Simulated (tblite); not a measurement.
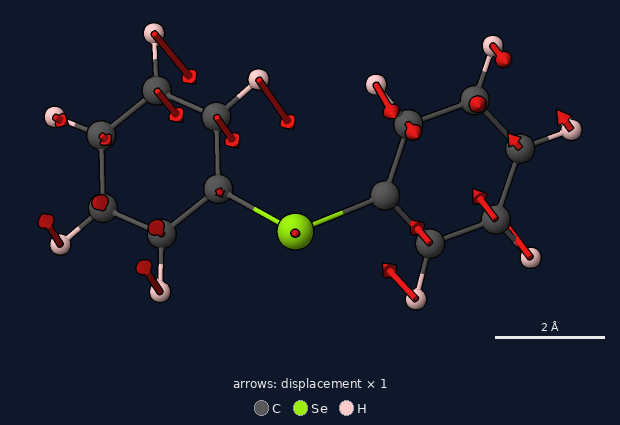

A relaxation of C₁₂H₁₀Se. The starting structure is drawn; red arrows show the displacements, at their true length. The two geometries are superimposed by the best rigid fit.

The picture is a ball-and-stick view, seen face on.

Method: GFN2-xTB geometry optimisation, gas phase (tblite 0.8.0). 

Atoms of which element are displaced furthest, and by how much?

Answer. Hydrogen: up to 1.75 Å, against 1.08 Å for carbon.

Describe the change and its energy.

Answer. The energy falls by 6.74 kcal/mol in 138 geometry steps. The largest move after the best rigid fit is that of an H atom, 1.75 Å. Largest moves by element: H 1.75 Å, C 1.08 Å, Se 0.16 Å. Near-neighbour distances that change, for instance: C–C 1.420 → 1.384 Å, C–Se 1.911 → 1.935 Å, C–H 1.056 → 1.080 Å, C–C 1.363 → 1.384 Å. Among the angles between lasting bonds that change: C–Se–C 107.1° → 100.3°, C–C–H 115.6° → 120.6°, Se–C–C 123.8° → 119.4°. Among other motions, torsion angles change about C–Se by about 40°, C–Se by about 40°. Cost: 1.5 s on 2 threads of Intel(R) Xeon(R) 6975P-C (shared host).
